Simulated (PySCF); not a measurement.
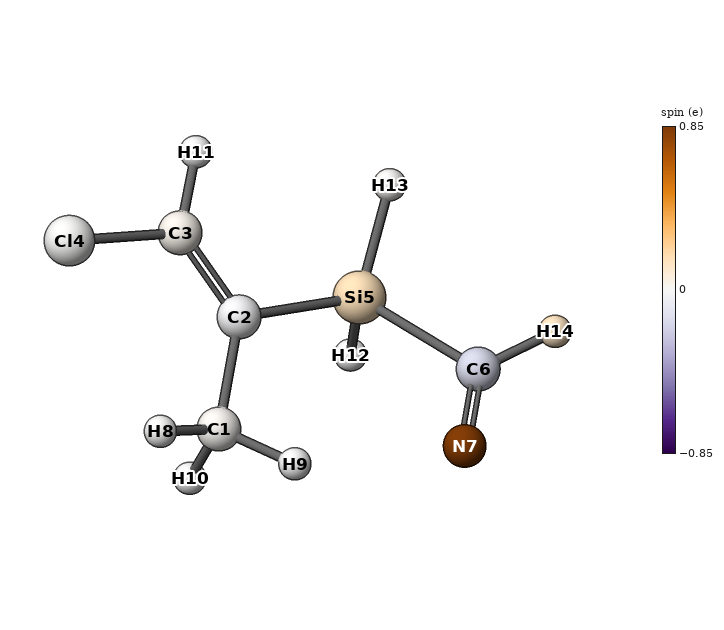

Atoms are coloured by their Mulliken spin populations. Charge 0, doublet. The computed structure is the end point of a GFN2-xTB optimisation. No frequency run is at hand to confirm it as a minimum. Method: UKS B3LYP, pcH-1 on C Cl H N Si, non-relativistic (PySCF 2.14.0).

> Which atom carries the largest spin population?

N7 (0.83 e).

> Which atom has the lowest spin population?

C6 (−0.16 e); a negative value comes from spin polarisation.

List the Mulliken spin populations.

```json
{"atom": "C1", "value (e)": "0.02"}
{"atom": "C2", "value (e)": "−0.02"}
{"atom": "C3", "value (e)": "0.03"}
{"atom": "Cl4", "value (e)": "0.00"}
{"atom": "Si5", "value (e)": "0.16"}
{"atom": "C6", "value (e)": "−0.16"}
{"atom": "N7", "value (e)": "0.83"}
{"atom": "H8", "value (e)": "0.00"}
{"atom": "H9", "value (e)": "−0.01"}
{"atom": "H10", "value (e)": "0.00"}
{"atom": "H11", "value (e)": "0.00"}
{"atom": "H12", "value (e)": "0.00"}
{"atom": "H13", "value (e)": "0.01"}
{"atom": "H14", "value (e)": "0.14"}
```

Mulliken values depend strongly on the basis set. The geometry is semi-empirical. Around Si such bond lengths and angles can be off by a tenth of an ångström or more and by several degrees, and values that hang on the shape move with them.

Time and hardware: the PySCF run behind this (14 atoms in its input) took 1.7 min on one thread of Arm Neoverse V1, with a peak memory of 1 GiB. The host was shared with other jobs.
